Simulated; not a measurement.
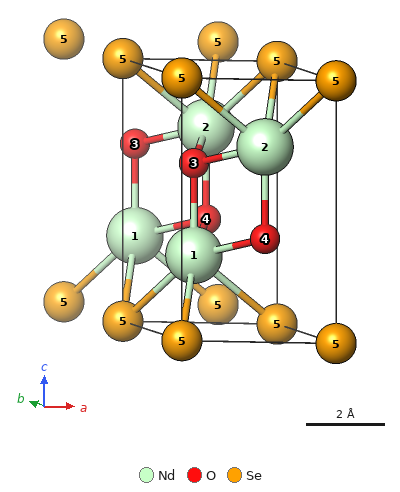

**Figure 1.** The structure (ball-and-stick view of the cell of the calculation, repeated 1 × 2 × 1, seen at an oblique angle; atoms are numbered from 1 in the order of the input). Near neighbours in the crystal (not all of them lie inside the picture): Nd has 4 O at 2.39 to 2.40 Å and 3 Se at 3.01 Å; O has 4 Nd at 2.39 to 2.40 Å; Se has 6 Nd at 3.01 Å.

Single-point calculation of Nd$_{2}$SeO$_{2}$ (part 1 of 2)

The run: single-point calculation of Nd$_{2}$SeO$_{2}$ (P-3m1, 5 atoms in the cell). Method and program: DFT LDA+U+J, spin-orbit coupling, plane waves, PAW, U = 4 eV, J = 0.9 eV on Nd atom 1 f; U = 4 eV, J = 0.9 eV on Nd atom 2 f.

The structure was built on a prototype by a generator; it need not be a known phase. The run did not end well. It belongs to a series of runs on one base structure; here: canted directions held. Figures and captions count atoms from 1; the log counts them from 0 in places.

## What the program printed
```
Warning: output.stress: scf.convergence.dr2_threshold = 1e-7 eV (the SCF's general default) is looser than the 5e-10 eV advised for a printed stress (1e-10 eV for each atom of the cell: 5). What an SCF threshold leaves in a stress goes as its square root, and in the free energy as the threshold itself, and one threshold admits the most on a small cell: of the crystals measured, under no hybrid functional and no lock of the moments, on runs that ended without the residual-converged pass, on stresses that held no estimate of that error, the worst erred by over 100 MPa in a component at 1e-7 eV an atom and by under 5 at 1e-10. Set scf.convergence.dr2_threshold to 5e-10 eV or tighter. The threshold is an SCF's pass mark: one that does not reach it within its budget of iterations ends unconverged, or closes short of it on a stop that the run arms, and scf.convergence.dr2_threshold's page says what that costs each kind of run
Warning: output.stress: the lock of the moments that magnetization.spin_locking holds to the close lets an SCF meet its threshold on dr2 anywhere within the lock's freeze window, and the stress can move with the moments there: no threshold on dr2 bounds that. The window is the square root of the freeze energy over magnetization.spin_locking.lambda. Set magnetization.spin_locking.freeze_energy_tol to 1e-7 of magnetization.spin_locking.lambda or tighter (1e-7 eV at magnetization.spin_locking.lambda's default), and hold the SCF's own gates tight with it: the threshold on dr2 and, on a non-collinear run, whose gate on the magnetisation can be let go, scf.convergence.magnetization_residual_energy_tol, under 2e-7 eV over the cell's volume in cubic angstroms (a run under these bars is not thereby shown to hold its stress)
Nd: projections on atomic orbitals take those of the free atom [Kr 4d10] 4f4 5s2 5p6 5d0 6s2, of charge +0.00 (hamiltonian.pseudopotentials.projection_atoms); the dataset's partial waves leave at most 1.0e-3 of an orbital's norm unspanned inside its sphere
O: projections on atomic orbitals take those of the free atom [He] 2s2 2p4, of charge +0.00 (hamiltonian.pseudopotentials.projection_atoms); the dataset's partial waves leave at most 1.5e-11 of an orbital's norm unspanned inside its sphere
Se: projections on atomic orbitals take those of the free atom [Ar] 3d10 4s2 4p4, of charge +0.00 (hamiltonian.pseudopotentials.projection_atoms); the dataset's partial waves leave at most 1.8e-9 of an orbital's norm unspanned inside its sphere
band count auto-derived: 88, from the close of a first SCF at 68 (N_el = 56.0; filled up to band 56; 68 by the electrons, moments and atoms)
Engine: dft, aarch64-unknown-linux-gnu
Pseudopotentials: kind: paw_fr
Pseudopotential: Nd, paw_fr, valence charge 14, recommended cutoff 420 eV (normal), Nd.paw#standard-fr
Pseudopotential: O, paw_fr, valence charge 6, recommended cutoff 420 eV (normal), O.paw#standard-fr
Pseudopotential: Se, paw_fr, valence charge 16, recommended cutoff 420 eV (normal), Se.paw#standard-fr
Functional definition: SPW92
  exchange = slater_x
  correlation = pw_c
Crystal: 5 atoms, lattice volume = 95.581 Å³
Basis set: ecut = 420 eV, 1883 PW (Γ)
Bands: 68, of which v1, the nominal top of the filled ones, is band 56 counted from 1 (55 counted from 0)
Symmetry: 1 space group operations
Magnetic group: BNS 1.1 (UNI 1), of the structure as read, at distance tolerance 4.6e-5 Å
k-points: 108
Projection manifold: j_resolved (fully-relativistic pseudo-atomic orbitals)
Non-local potential: Nd, projectors of the file, l = 0: 3, l = 1: 4, l = 2: 4, l = 3: 6
Non-local potential: O, projectors of the file, l = 0: 2, l = 1: 4, l = 2: 2
Non-local potential: Se, projectors of the file, l = 0: 2, l = 1: 4, l = 2: 6, l = 3: 2
PAW form: soft (Blöchl's): semilocal exchange-correlation on the pseudo side does not see the compensation charge
PAW frozen core: Nd, regenerated for the run's functional, and the local potential with it (the file was generated under x = pbe(κ = 0.804, μ = 0.2195149727645171), c = pbe(β = 0.06672455060314922))
PAW frozen core: O, regenerated for the run's functional, and the local potential with it (the file was generated under x = pbe(κ = 0.804, μ = 0.2195149727645171), c = pbe(β = 0.06672455060314922))
PAW frozen core: Se, regenerated for the run's functional, and the local potential with it (the file was generated under x = pbe(κ = 0.804, μ = 0.2195149727645171), c = pbe(β = 0.06672455060314922))
PAW one-centre angular grid: Nd, 590 points (default); XC on 64 Gauss nodes
PAW one-centre angular grid: O, 110 points (default); XC on 64 Gauss nodes
PAW one-centre angular grid: Se, 590 points (default); XC on 64 Gauss nodes
Initial density: superposition of atomic densities (chi_scale 0.1, normalization cell, long waves kept (reshape's long-wave potential 0.21 eV rms))
Starting moments: Σ|m| = 6 μB on 2 of 5 sites
Initial wavefunctions: pseudopotential atomic-orbital guess
Functional: x = slater, c = lda
SCF iter   1: F=-20796.216925 eV  HF=-20805.758001 eV  |F-HF|=9.54e0  |Δ(HF+E_count)|=         —  Δρ=2.28e-1  dr2=1.26e1  dr2_m=1.30e1  ethr=3.10e-3  |M|=1.54e0 ∫|m|=6.20e0 μB  |m|>n=0.0e0 m-floor=0.0e0 τ_xc=3.8e-18  β_m=0.30  ⟨swp⟩=4.8  Hψ=35166  notcnv=0
preconditioner: auto → Resta (q_TF=auto, 2.496 Å⁻¹)  ε∞=7.9  [insulator: Δε(μ)=0.357 eV  Ē_g=9.361 eV  σ=0.050 eV  W_gap=1.00  n_scr=22 (ndim 8)  ℏωp=24.6 eV  f_vac=0.000  D(μ)=0.00/eV (n_scr^D=0)  ε∞_Penn≈7.9]
spin=Noncollinear: Resta preconditioning applied to the charge; magnetization (m_x, m_y, m_z) channels mix plain (no charge-response kernel on spin).
SCF iter   2: F=-20805.646679 eV  HF=-20805.157462 eV  |F-HF|=4.89e-1  |Δ(HF+E_count)|=   6.01e-1  Δρ=1.61e-1  dr2=9.95e-1  dr2_m=6.51e0  ethr=3.10e-3  |M|=1.55e0 ∫|m|=6.19e0 μB  |m|>n=0.0e0 m-floor=0.0e0 τ_xc=4.0e-18  β_m=0.51  ⟨swp⟩=5.6  Hψ=18920  notcnv=0  defer=426
SCF iter   3: F=-20803.739068 eV  HF=-20806.449724 eV  |F-HF|=2.71e0  |Δ(HF+E_count)|=    1.29e0  Δρ=6.02e-2  dr2=2.87e0  dr2_m=9.04e-1  ethr=1.78e-3  |M|=1.54e0 ∫|m|=6.17e0 μB  |m|>n=0.0e0 m-floor=0.0e0 τ_xc=3.3e-18  β_m=0.54  ⟨swp⟩=5.2  Hψ=17047  notcnv=0  defer=432
SCF iter   4: F=-20805.836745 eV  HF=-20805.983924 eV  |F-HF|=1.47e-1  |Δ(HF+E_count)|=   4.66e-1  Δρ=1.05e-2  dr2=1.65e-1  dr2_m=5.00e-3  ethr=1.78e-3  |M|=1.54e0 ∫|m|=6.09e0 μB  |m|>n=0.0e0 m-floor=0.0e0 τ_xc=3.4e-18  β_m=0.77  ⟨swp⟩=4.5  Hψ=15410  notcnv=0  defer=432
SCF iter   5: F=-20805.938188 eV  HF=-20805.945621 eV  |F-HF|=7.43e-3  |Δ(HF+E_count)|=   3.83e-2  Δρ=2.81e-3  dr2=1.96e-2  dr2_m=1.13e-4  ethr=2.94e-4  |M|=1.55e0 ∫|m|=6.07e0 μB  |m|>n=0.0e0 m-floor=0.0e0 τ_xc=3.4e-18  β_m=0.88  ⟨swp⟩=6.8  Hψ=18588  notcnv=0  defer=432
SCF iter   6: F=-20805.940209 eV  HF=-20805.943190 eV  |F-HF|=2.98e-3  |Δ(HF+E_count)|=   2.43e-3  Δρ=2.06e-3  dr2=4.43e-3  dr2_m=3.84e-4  ethr=3.50e-5  |M|=1.54e0 ∫|m|=6.07e0 μB  |m|>n=0.0e0 m-floor=0.0e0 τ_xc=3.4e-18  β_m=0.78  ⟨swp⟩=3.0  Hψ=10730  notcnv=0  defer=431
SCF iter   7: F=-20805.941448 eV  HF=-20805.942623 eV  |F-HF|=1.18e-3  |Δ(HF+E_count)|=   5.67e-4  Δρ=1.02e-3  dr2=1.31e-3  dr2_m=1.12e-4  ethr=7.90e-6  |M|=1.55e0 ∫|m|=6.07e0 μB  |m|>n=0.0e0 m-floor=0.0e0 τ_xc=3.4e-18  β_m=0.74  ⟨swp⟩=3.1  Hψ=12239  notcnv=0  defer=430
SCF iter   8: F=-20805.942092 eV  HF=-20805.942339 eV  |F-HF|=2.47e-4  |Δ(HF+E_count)|=   2.84e-4  Δρ=4.56e-4  dr2=2.83e-4  dr2_m=1.31e-5  ethr=2.33e-6  |M|=1.54e0 ∫|m|=6.07e0 μB  |m|>n=0.0e0 m-floor=0.0e0 τ_xc=3.4e-18  β_m=0.74  ⟨swp⟩=2.3  Hψ=10662  notcnv=0  defer=430
SCF iter   9: F=-20805.942267 eV  HF=-20805.942272 eV  |F-HF|=5.62e-6  |Δ(HF+E_count)|=   6.64e-5  Δρ=9.75e-5  dr2=9.08e-6  dr2_m=1.38e-6  ethr=5.05e-7  |M|=1.55e0 ∫|m|=6.07e0 μB  |m|>n=0.0e0 m-floor=0.0e0 τ_xc=3.4e-18  β_m=0.74  ⟨swp⟩=2.0  Hψ=11467  notcnv=0  defer=430
Mixer restart at iter 9: flushing history
SCF iter  10: F=-20806.013790 eV  HF=-20805.942526 eV  |F-HF|=7.13e-2  |Δ(HF+E_count)|=         —  Δρ=1.27e-4  dr2=1.38e-5  dr2_m=1.07e-6  ethr=1.62e-8  |M|=1.55e0 ∫|m|=6.07e0 μB  |m|>n=0.0e0 m-floor=0.0e0 τ_xc=3.3e-18  β_m=0.74  ⟨swp⟩=3.5  Hψ=16649  notcnv=0  defer=430
SCF iter  11: F=-20806.101298 eV  HF=-20806.040880 eV  |F-HF|=6.04e-2  |Δ(HF+E_count)|=   9.84e-2  Δρ=1.65e-3  dr2=1.12e-5  dr2_m=1.03e-3  ethr=1.62e-8  |M|=1.54e0 ∫|m|=6.04e0 μB  |m|>n=0.0e0 m-floor=0.0e0 τ_xc=3.3e-18  β_m=0.87  ⟨swp⟩=5.5  Hψ=22635  notcnv=0  defer=430
SCF iter  12: F=-20806.200908 eV  HF=-20806.141172 eV  |F-HF|=5.97e-2  |Δ(HF+E_count)|=   1.00e-1  Δρ=3.11e-3  dr2=2.42e-5  dr2_m=3.02e-3  ethr=1.62e-8  |M|=1.53e0 ∫|m|=5.99e0 μB  |m|>n=0.0e0 m-floor=0.0e0 τ_xc=3.6e-18  β_m=0.93  ⟨swp⟩=6.6  Hψ=27296  notcnv=0  defer=430
SCF iter  13: F=-20806.282614 eV  HF=-20806.222554 eV  |F-HF|=6.01e-2  |Δ(HF+E_count)|=   8.14e-2  Δρ=3.55e-3  dr2=8.60e-5  dr2_m=3.83e-3  ethr=1.62e-8  |M|=1.51e0 ∫|m|=5.94e0 μB  |m|>n=0.0e0 m-floor=0.0e0 τ_xc=3.9e-18  β_m=0.97  ⟨swp⟩=5.9  Hψ=25273  notcnv=0  defer=430
SCF iter  14: F=-20806.370553 eV  HF=-20806.311359 eV  |F-HF|=5.92e-2  |Δ(HF+E_count)|=   8.88e-2  Δρ=3.69e-3  dr2=1.43e-3  dr2_m=3.97e-3  ethr=1.62e-8  |M|=1.49e0 ∫|m|=5.87e0 μB  |m|>n=0.0e0 m-floor=0.0e0 τ_xc=4.0e-18  β_m=0.93  ⟨swp⟩=6.1  Hψ=27444  notcnv=0  defer=430
SCF iter  15: F=-20806.276023 eV  HF=-20806.214833 eV  |F-HF|=6.12e-2  |Δ(HF+E_count)|=   9.65e-2  Δρ=2.29e-3  dr2=5.56e-5  dr2_m=1.91e-3  ethr=1.62e-8  |M|=1.51e0 ∫|m|=5.94e0 μB  |m|>n=0.0e0 m-floor=0.0e0 τ_xc=3.7e-18  β_m=0.17  ⟨swp⟩=5.9  Hψ=26996  notcnv=0  defer=430
SCF iter  16: F=-20806.343322 eV  HF=-20806.274837 eV  |F-HF|=6.85e-2  |Δ(HF+E_count)|=   6.00e-2  Δρ=9.68e-4  dr2=1.33e-5  dr2_m=4.37e-4  ethr=1.62e-8  |M|=1.50e0 ∫|m|=5.89e0 μB  |m|>n=0.0e0 m-floor=0.0e0 τ_xc=3.8e-18  β_m=0.09  ⟨swp⟩=5.3  Hψ=26331  notcnv=0  defer=430
SCF iter  17: F=-20806.183129 eV  HF=-20806.075044 eV  |F-HF|=1.08e-1  |Δ(HF+E_count)|=   2.00e-1  Δρ=1.11e-2  dr2=1.03e-3  dr2_m=3.44e-2  ethr=1.62e-8  |M|=1.54e0 ∫|m|=5.99e0 μB  |m|>n=0.0e0 m-floor=0.0e0 τ_xc=3.6e-18  β_m=0.02  ⟨swp⟩=6.2  Hψ=29548  notcnv=0  defer=430  recentre
SCF iter  18: F=-20806.284985 eV  HF=-20806.197321 eV  |F-HF|=8.77e-2  |Δ(HF+E_count)|=   1.22e-1  Δρ=6.31e-3  dr2=1.52e-3  dr2_m=1.26e-2  ethr=1.62e-8  |M|=1.52e0 ∫|m|=5.93e0 μB  |m|>n=0.0e0 m-floor=0.0e0 τ_xc=3.7e-18  β_m=0.05  ⟨swp⟩=6.4  Hψ=28400  notcnv=0  defer=430
SCF iter  19: F=-20806.311378 eV  HF=-20806.241343 eV  |F-HF|=7.00e-2  |Δ(HF+E_count)|=   4.40e-2  Δρ=1.82e-3  dr2=3.39e-4  dr2_m=1.79e-3  ethr=1.62e-8  |M|=1.50e0 ∫|m|=5.91e0 μB  |m|>n=0.0e0 m-floor=0.0e0 τ_xc=3.7e-18  β_m=0.02  ⟨swp⟩=5.7  Hψ=28914  notcnv=0  defer=431
SCF iter  20: F=-20806.286058 eV  HF=-20806.225335 eV  |F-HF|=6.07e-2  |Δ(HF+E_count)|=   1.60e-2  Δρ=2.88e-3  dr2=6.32e-5  dr2_m=2.66e-3  ethr=1.62e-8  |M|=1.51e0 ∫|m|=5.93e0 μB  |m|>n=0.0e0 m-floor=0.0e0 τ_xc=3.8e-18  β_m=0.17  ⟨swp⟩=5.7  Hψ=26545  notcnv=0  defer=430
SCF iter  21: F=-20806.579123 eV  HF=-20806.513095 eV  |F-HF|=6.60e-2  |Δ(HF+E_count)|=   2.88e-1  Δρ=3.74e-3  dr2=7.76e-4  dr2_m=4.65e-3  ethr=1.62e-8  |M|=1.42e0 ∫|m|=5.63e0 μB  |m|>n=0.0e0 m-floor=0.0e0 τ_xc=4.0e-18  β_m=0.58  ⟨swp⟩=7.2  Hψ=34455  notcnv=0  defer=432
SCF iter  22: F=-20806.641696 eV  HF=-20806.583408 eV  |F-HF|=5.83e-2  |Δ(HF+E_count)|=   7.03e-2  Δρ=7.01e-3  dr2=7.74e-4  dr2_m=1.32e-2  ethr=1.62e-8  |M|=1.40e0 ∫|m|=5.55e0 μB  |m|>n=0.0e0 m-floor=0.0e0 τ_xc=4.0e-18  β_m=0.16  ⟨swp⟩=6.1  Hψ=30183  notcnv=0  defer=433
SCF iter  23: F=-20806.733277 eV  HF=-20806.589499 eV  |F-HF|=1.44e-1  |Δ(HF+E_count)|=   6.09e-3  Δρ=6.46e-3  dr2=2.65e-4  dr2_m=1.28e-2  ethr=1.62e-8  |M|=1.37e0 ∫|m|=5.39e0 μB  |m|>n=0.0e0 m-floor=0.0e0 τ_xc=4.0e-18  β_m=0.39  ⟨swp⟩=6.5  Hψ=29453  notcnv=0  defer=438
SCF iter  24: F=-20806.177394 eV  HF=-20806.114368 eV  |F-HF|=6.30e-2  |Δ(HF+E_count)|=   4.75e-1  Δρ=1.35e-3  dr2=1.16e-4  dr2_m=9.15e-4  ethr=1.62e-8  |M|=1.53e0 ∫|m|=6.00e0 μB  |m|>n=0.0e0 m-floor=0.0e0 τ_xc=3.6e-18  β_m=0.79  ⟨swp⟩=7.7  Hψ=36640  notcnv=0  defer=431
SCF iter  25: F=-20805.891139 eV  HF=-20805.633719 eV  |F-HF|=2.57e-1  |Δ(HF+E_count)|=   4.81e-1  Δρ=3.33e-2  dr2=4.23e-3  dr2_m=3.01e-1  ethr=1.62e-8  |M|=1.52e0 ∫|m|=6.11e0 μB  |m|>n=0.0e0 m-floor=0.0e0 τ_xc=3.4e-18  β_m=0.84  ⟨swp⟩=7.5  Hψ=38439  notcnv=0  defer=428  recentre
```

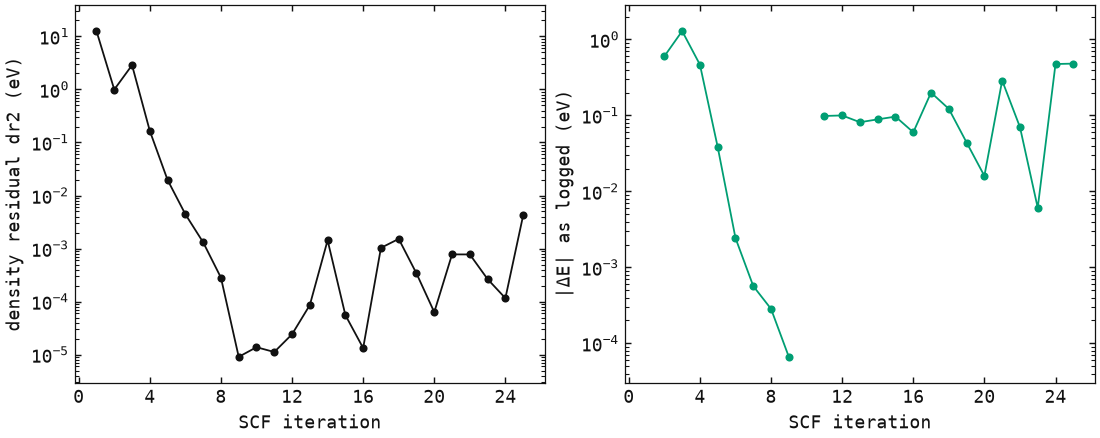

**Figure 2.** Convergence of the self-consistent field: density residual dr2 and size of the energy change against the SCF iteration. The run ended after 25 iterations.

Run time: the run behind this (5 atoms in its input) was stopped at its time limit after 4.2 min of wall time on 4 threads of Arm Neoverse V1, with a peak memory of 2.4 GiB. The command was `dft run input.yaml --threads 4 --pin off --max-ram 6144MiB --backend cpu --events-out ev --progress --plain --runs-dir out`. The host was shared, and the program was a development build.
